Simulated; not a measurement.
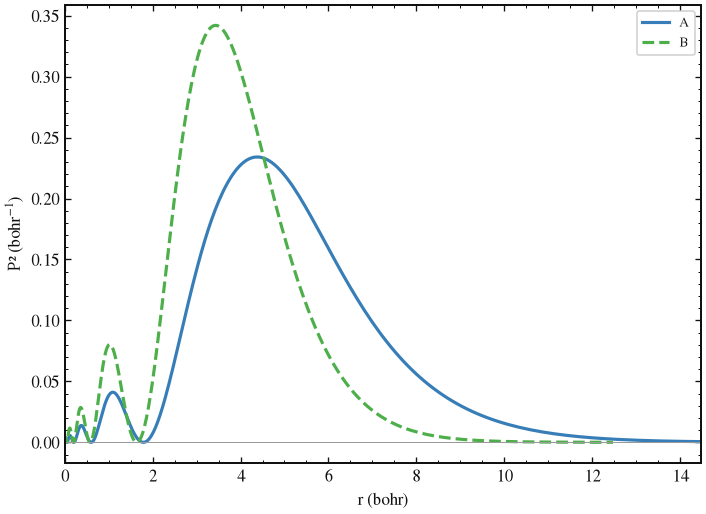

Two nuclei with the same 37 electrons, [Kr] 5s1 (high spin), were computed: Rb; Sr⁺. All numbers are computed, not measured: scalar-relativistic Kohn-Sham, PBE, spin-polarised, spherical densities, finite nucleus (the in-house radial solver).

The plot shows P² of the 5s up orbital in both runs (large components where relativistic).

> Assign A and B.

A is Rb (⟨r⟩ = 5.17 bohr, eigenvalue −2.44 eV); B is Sr⁺ (⟨r⟩ = 3.87 bohr, eigenvalue −8.68 eV). The larger nuclear charge pulls the orbital in.

Of two timed runs behind this, the shorter took 3.7 s of wall time and the longer 5.1 s, on one thread (processor not recorded).
